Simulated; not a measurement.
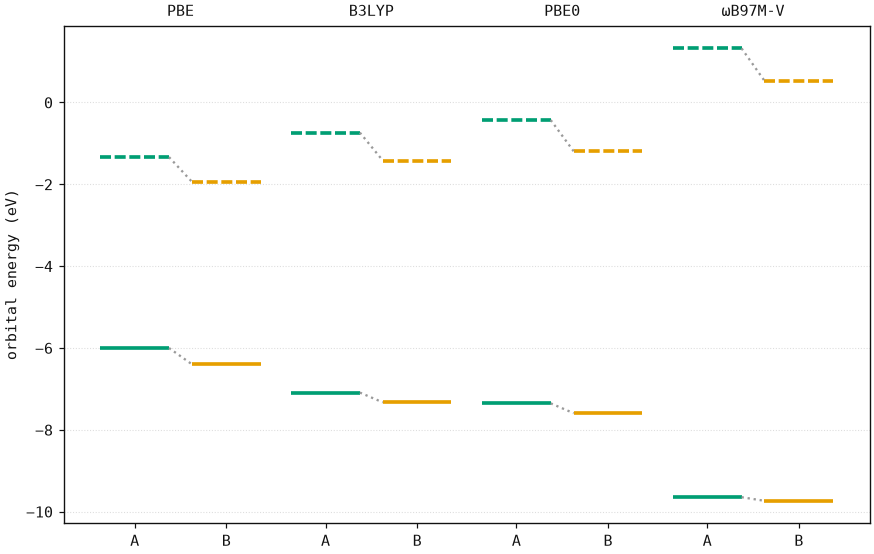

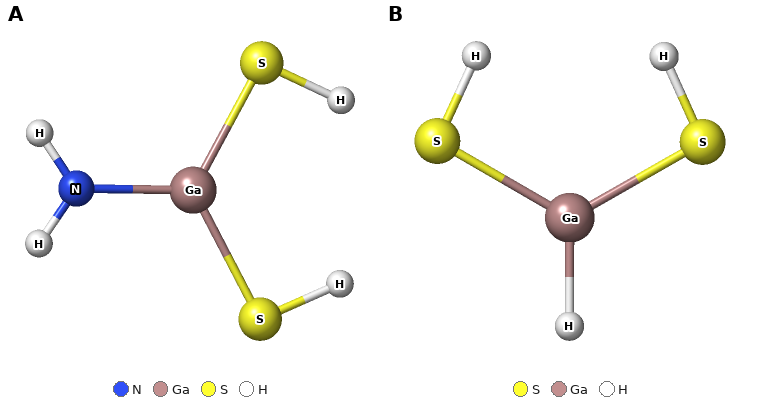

One change: A, GaNH₄S₂ (SMILES [NH2][Ga]([SH])[SH]), becomes B, GaH₃S₂ (SMILES [SH][GaH][SH]). NH₂ on Ga is replaced by H. HOMO (solid) and LUMO (dashed) computed in def2-TZVPP at PBE0-D4/def2-TZVP geometries, both minima by their frequencies, gas phase. Empty levels above zero depend strongly on the basis.

Question: What does the change do to HOMO and LUMO?

Answer: PBE: the HOMO falls by 0.40 eV, the LUMO falls by 0.60 eV, and the separation goes from 4.67 to 4.46 eV. B3LYP: the HOMO falls by 0.24 eV, the LUMO falls by 0.68 eV, and the separation goes from 6.35 to 5.91 eV. PBE0: the HOMO falls by 0.24 eV, the LUMO falls by 0.76 eV, and the separation goes from 6.92 to 6.40 eV. ωB97M-V: the HOMO falls by 0.09 eV, the LUMO falls by 0.79 eV, and the separation goes from 10.97 to 10.27 eV.

Question: Do the functionals agree on the effect?

Answer: They agree on the direction for both levels; the HOMO shift lies between −0.40 and −0.09 eV and the LUMO shift between −0.79 and −0.60 eV, while the separations themselves differ by up to 6.3 eV between functionals.
